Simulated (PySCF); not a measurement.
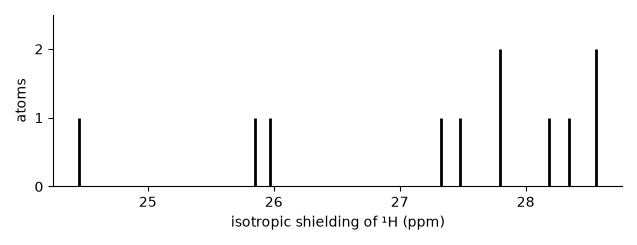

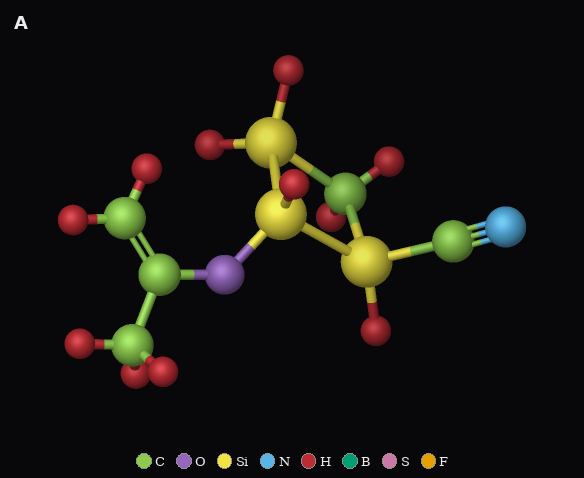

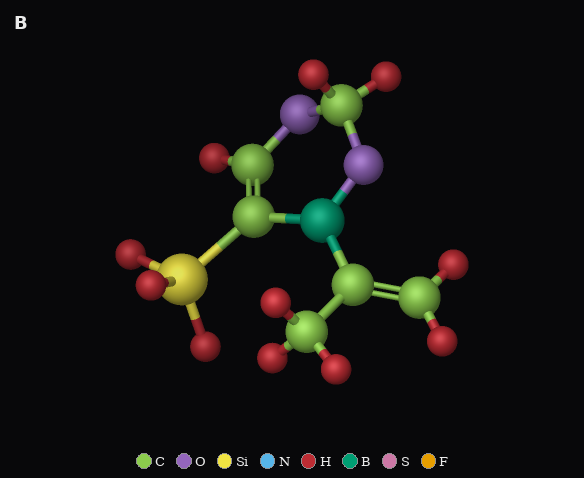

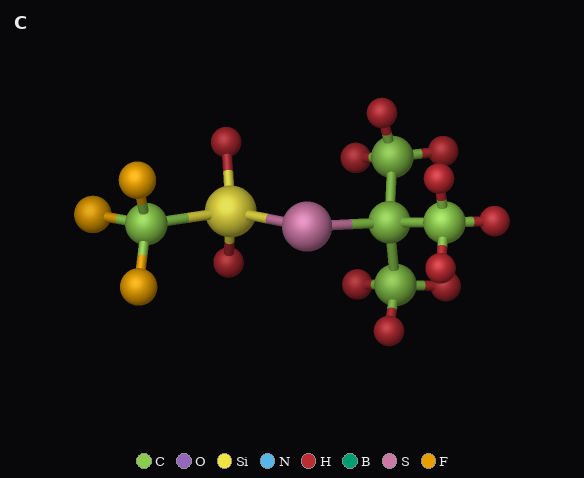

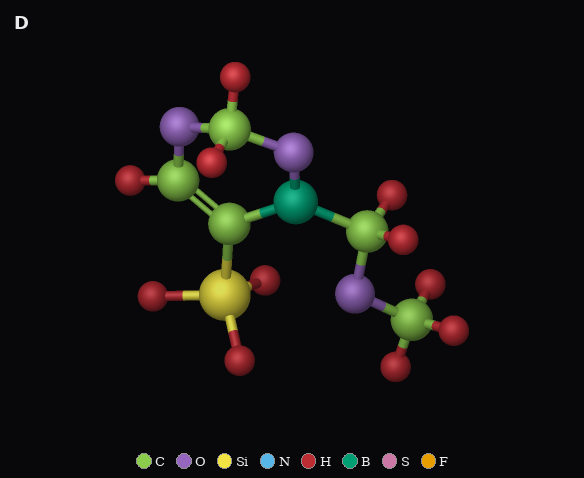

The sticks are computed shieldings of one of the molecules, for one fixed geometry (GFN2-xTB) with near-equal lines merged to their mean. Low shielding means a high chemical shift. Method: GIAO PBE0/pcSseg-1 NMR shielding, non-relativistic, gas phase (PySCF 2.14.0).

> Match the spectrum to a structure.

D, `COCB1OCOC=C1[SiH3]`. Its 11 H atoms give lines at 24.45, 25.85, 25.97, 27.33, 27.48, 27.80 (2 atoms), 28.18, 28.34, 28.56 (2 atoms) ppm.

The geometry is semi-empirical. Around B, Si such bond lengths and angles can be off by a tenth of an ångström or more and by several degrees, and values that hang on the shape move with them.

Cost: 4 timed runs behind this (PBE0/pcSseg-1 NMR shielding; inputs of 21 atoms) took 86 s to 1.9 min of wall time each, on one thread of Arm Neoverse N1. The hosts were shared with other jobs, which can slow a run.
